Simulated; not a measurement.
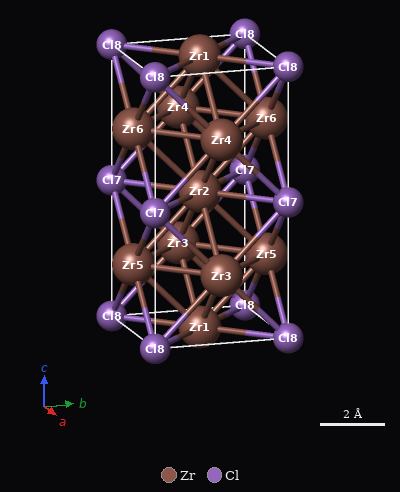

Fig. 1: The input geometry (ball-and-stick view of the cell of the calculation, seen slightly off an axis; atoms are numbered from 1 in the order of the input). Near neighbours in the crystal (not all of them lie inside the picture): Zr has 4 Cl at 3.13 Å and 8 Zr at 3.13 Å; Cl has 12 Zr at 3.13 Å.

## Single-point calculation of Zr3Cl

The run: single-point calculation of Zr3Cl (Pm-3m, 8 atoms in the cell). Method and program: DFT PBE, scalar-relativistic, plane waves, PAW, no spin polarisation.

The structure was made by swapping elements on the sites of another compound; it need not be a known phase. It belongs to a series of runs on one base structure; here: Cu3Au (L1_2) type (Pm-3m, No. 221); cell x2. Figures and captions count atoms from 1; the log counts them from 0 in places.

### Input
```yaml
crystal:
  lattice:
    - [0.0, 4.420636412, 0.0]
    - [0.0, 0.0, 4.420636412]
    - [8.841272824, 0.0, 0.0]
  atoms:
    - { symbol: Zr, position: [0.5, 0.5, 0.0] }
    - { symbol: Zr, position: [0.5, 0.5, 0.5] }
    - { symbol: Zr, position: [1.0, 0.5, 0.25] }
    - { symbol: Zr, position: [1.0, 0.5, 0.75] }
    - { symbol: Zr, position: [0.5, 0.0, 0.25] }
    - { symbol: Zr, position: [0.5, 0.0, 0.75] }
    - { symbol: Cl, position: [0.0, 0.0, 0.5] }
    - { symbol: Cl, position: [0.0, 0.0, 1.0] }
basis:
  ecutwfc: 420
kpoints:
  mp_grid: { grid: [6, 6, 4] }
hamiltonian:
  xc: pbe
scf:
  occupations: { method: gaussian, width: 0.1 }
output:
  forces: true
  stress: true
  eigenvalues: true
```

Machine: 1 thread of Arm Neoverse V1, 24 GiB of memory available, shared host.

Command:
```bash
dft run input.yaml --threads 1 --pin off --max-ram 2560MiB --backend cpu --events-out ev --progress --plain --runs-dir out
```

### What the program printed
```
Engine: dft, aarch64-unknown-linux-gnu
Pseudopotentials: kind: paw
Pseudopotential: Zr, paw, valence charge 12, recommended cutoff 420 eV (normal), Zr.paw
Pseudopotential: Cl, paw, valence charge 7, recommended cutoff 420 eV (normal), Cl.paw
Functional definition: PBE
  parameter kappa = 0.804
  parameter beta = 0.06672455060314922
  exchange = pbe_x(kappa = kappa, mu = beta*pi^2/3)
  correlation = pbe_c(beta = beta)
Crystal: 8 atoms, lattice volume = 172.776 Å³
Basis set: ecut = 420 eV, 3429 PW (Γ), exchange–correlation on 60×60×120 points (8 copies of the dense FFT grid, shifted against one another)
Bands: 52, of which v1, the nominal top of the filled ones, is band 43 counted from 1 (42 counted from 0)
Symmetry: 32 space group operations
Space group: Pm-3m (ITA 221), of the structure as read, at distance tolerance 5.6e-5 Å
k-points: 30 of 144
Non-local potential: Zr, projectors of the file, l = 0: 3, l = 1: 2, l = 2: 2, l = 3: 2
Non-local potential: Cl, projectors of the file, l = 0: 2, l = 1: 2, l = 2: 2
PAW form: soft (Blöchl's): semilocal exchange-correlation on the pseudo side does not see the compensation charge
PAW one-centre angular grid: Zr, 590 points (default); XC on 64 Gauss nodes
PAW one-centre angular grid: Cl, 110 points (default); XC on 64 Gauss nodes
Initial density: superposition of atomic densities (neutral atoms: chi_scale 0, normalization atom), corrected by the library's trained network
Initial wavefunctions: pseudopotential atomic-orbital guess
Functional: x = pbe(κ = 0.804, μ = 0.2195149727645171), c = pbe(β = 0.06672455060314922)
SCF iter   1: F=—  HF=-27260.177532 eV  |F-HF|=—  |Δ(HF+E_count)|=         —  Δρ=4.43e-3  dr2=3.62e-2  ethr=1.77e-3  ⟨swp⟩=6.4  Hψ=6131  notcnv=0
preconditioner: auto → Kerker (q_TF=auto, 2.429 Å⁻¹)  [metal: Δε(μ)=0.031 eV  Ē_g=4.183 eV  σ=0.100 eV  W_gap=0.17  n_scr=38 (ndim 8)  ℏωp=16.5 eV  f_vac=0.000  D(μ)=11.25/eV (n_scr^D=116)]
SCF iter   2: F=—  HF=-27260.178001 eV  |F-HF|=—  |Δ(HF+E_count)|=   4.68e-4  Δρ=2.72e-3  dr2=1.37e-2  ethr=4.21e-5  ⟨swp⟩=1.6  Hψ=1839  notcnv=0
SCF iter   3: F=—  HF=-27260.177525 eV  |F-HF|=—  |Δ(HF+E_count)|=   4.76e-4  Δρ=3.61e-4  dr2=3.07e-4  ethr=1.59e-5  ⟨swp⟩=2.2  Hψ=1978  notcnv=0
SCF iter   4: F=—  HF=-27260.177497 eV  |F-HF|=—  |Δ(HF+E_count)|=   2.76e-5  Δρ=1.32e-4  dr2=2.82e-5  ethr=3.56e-7  ⟨swp⟩=2.2  Hψ=2569  notcnv=0
SCF iter   5: F=—  HF=-27260.177714 eV  |F-HF|=—  |Δ(HF+E_count)|=   2.17e-4  Δρ=2.60e-5  dr2=1.61e-6  ethr=3.28e-8  ⟨swp⟩=2.2  Hψ=2094  notcnv=0  defer=1
SCF iter   6: F=-27260.177714 eV  HF=-27260.177714 eV  |F-HF|=5.39e-9  |Δ(HF+E_count)|=   5.60e-9  Δρ=6.58e-6  dr2=5.23e-8  ethr=1.16e-10  ⟨swp⟩=9.7  Hψ=7342  notcnv=0
SCF 1 converged in 6 iterations: F = -27260.177714 eV  dr2 = 5.23e-8
  greatest PAW one-centre occupation: 0.996 electrons in one spin orbital (limit 2), on the Zr atom at site 5 (counted from 0), in its partial waves of l = 0
SCF converged after 6 iterations
Free energy (F): -27260.177714 eV
Harris-Foulkes:  -27260.177714 eV  (|F-HF|=5.39e-9)
Internal energy: -27260.122703 eV  (E = F + TS)
E sigma→0 (E₀):  -27260.150209 eV
Entropy (-TS):   -0.055012 eV (-6.876 meV/atom)
Fermi energy:    13.377194 eV
--- Per-component energies (eV) ---
  E_band       = -569.295006
  E_kinetic    = 2320.966459
  E_local      = -4149.525425  (includes V_loc(G=0)·N_el)
  E_nonlocal   = 547.281041
  E_hartree    = 1288.890534
  E_xc         = -1182.820659
  E_vxc        = -1388.240915  (∫ρ·V_xc dr)
  E_paw        = -19043.689215  (= ΣΔE_a)
  E_vpaw       = -477.558534  (= ΣTr[D̂ρ^β])
  E_aug_tail   = 0.000344  (compensation charges beyond the density's cutoff)
  E_ewald      = -7041.225781
  E_smearing   = -0.055012  (= −TS)
  E_closure    = -0.000000  (closes the sum)
  Σ components = -27260.177714   (vs F -27260.177714, Δ=0.00e0)
--- Forces (eV/Å), atoms counted from 1 ---
  atom   1  Zr     0.00000000     0.00000000    -0.00000000
  atom   2  Zr     0.00000000    -0.00000000    -0.00000000
  atom   3  Zr     0.00000000     0.00000000     0.00000000
  atom   4  Zr     0.00000000     0.00000000     0.00000000
  atom   5  Zr     0.00000000     0.00000000     0.00000000
  atom   6  Zr     0.00000000     0.00000000     0.00000000
  atom   7  Cl     0.00000000     0.00000000     0.00000000
  atom   8  Cl     0.00000000     0.00000000     0.00000000
  max |Σ_I F_I| component: 8.28e-30 eV/Å
--- Stress (GPa, compression-positive) ---
       -0.336479      -0.000000       0.000000
       -0.000000      -0.142156       0.000000
        0.000000       0.000000      -0.142156
  P = ⅓ Tr σ = -0.2069 GPa (-2.069 kbar)
--- Band table (eV; the first three rows and the last of 30) ---
  k-point 0: bands = ["-35.4231", "-35.3609", "-35.2968", "-35.2353", "-35.2347", "-35.2343", "-13.7975", "-13.7975", "-13.7946", "-13.6428", "-13.6428", "-13.5578", "-13.4529", "-13.4529", "-13.3921", "-13.3747", "-13.3747", "-13.3720", "-13.2575", "-13.0418", "-13.0418", "-12.9534", "-12.9534", "-12.9501", "-4.2965", "-4.1539", "6.1887", "7.2252", "7.2252", "7.5610", "7.5639", "7.5639", "9.0790", "10.8498", "11.0808", "11.0861", "11.6114", "11.6142", "11.6142", "11.6439", "12.2272", "12.6862", "12.6911", "13.1566", "13.8660", "13.8660", "14.1907", "14.2707", "14.2707", "15.1978", "15.4370", "15.4370"]
  k-point 1: bands = ["-35.4168", "-35.3756", "-35.2822", "-35.2407", "-35.2352", "-35.2348", "-13.7805", "-13.7805", "-13.7715", "-13.6752", "-13.6752", "-13.6148", "-13.4318", "-13.4318", "-13.3892", "-13.3807", "-13.3807", "-13.3749", "-13.1902", "-13.0288", "-13.0288", "-12.9836", "-12.9661", "-12.9661", "-4.2759", "-4.1751", "6.3358", "7.2654", "7.2694", "7.2694", "7.5079", "7.5079", "9.3224", "10.5051", "11.2509", "11.3143", "11.6791", "11.8004", "11.8004", "11.8909", "12.1025", "12.3342", "12.3458", "13.0819", "13.0819", "13.0993", "14.3982", "15.2026", "15.2026", "15.2661", "15.5614", "15.5614"]
  k-point 2: bands = ["-35.3993", "-35.3993", "-35.2583", "-35.2583", "-35.2350", "-35.2350", "-13.7343", "-13.7343", "-13.7343", "-13.7343", "-13.7061", "-13.7061", "-13.4001", "-13.4001", "-13.4001", "-13.4001", "-13.3820", "-13.3820", "-13.0741", "-13.0741", "-12.9972", "-12.9972", "-12.9972", "-12.9972", "-4.2258", "-4.2258", "6.7401", "6.7401", "7.3829", "7.3829", "7.3829", "7.3829", "9.8646", "9.8646", "11.7131", "11.7131", "11.7935", "11.7935", "11.8653", "11.8653", "12.3172", "12.3172", "12.3172", "12.3172", "12.5445", "12.5445", "14.8475", "14.8475", "15.8825", "15.8825", "15.8825", "15.8825"]
  k-point 29: bands = ["-35.2971", "-35.2971", "-35.2971", "-35.2971", "-35.2957", "-35.2957", "-13.8246", "-13.8246", "-13.8140", "-13.8140", "-13.7109", "-13.7109", "-13.7109", "-13.7109", "-13.2084", "-13.2084", "-13.2084", "-13.2084", "-13.1088", "-13.1088", "-13.0269", "-13.0269", "-12.8931", "-12.8931", "-4.1595", "-4.1595", "6.8914", "6.8914", "6.8914", "6.8914", "7.0755", "7.0755", "11.3764", "11.3764", "11.6331", "11.6331", "11.6331", "11.6331", "13.3977", "13.3977", "13.7796", "13.7796", "13.7796", "13.7796", "13.8040", "13.8040", "14.3998", "14.3998", "15.3077", "15.3077", "15.5660", "15.5660"]
```

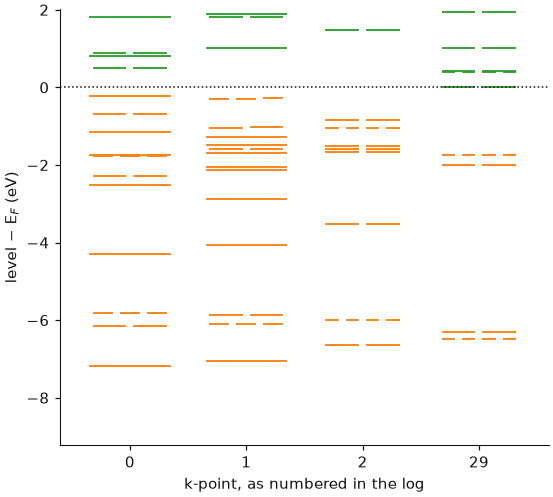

Fig. 2: Kohn–Sham levels near the Fermi level (dotted) at the few k-points that the log prints; levels within 0.02 eV of each other stand side by side. The system is metallic on the full mesh.

### Key numbers

- outcome: converged
- space group (tolerance 0.01 Å): Pm-3m (221)
- electrons treated: 86
- free energy: −27260.1777 eV
- Fermi energy: 13.377 eV
- gap on the k-point mesh: none (metallic)
- pressure: −0.21 GPa
- largest force (length of the vector): under 0.001 eV/Å
- wall time: 17 s
- peak memory: 0.5 GiB
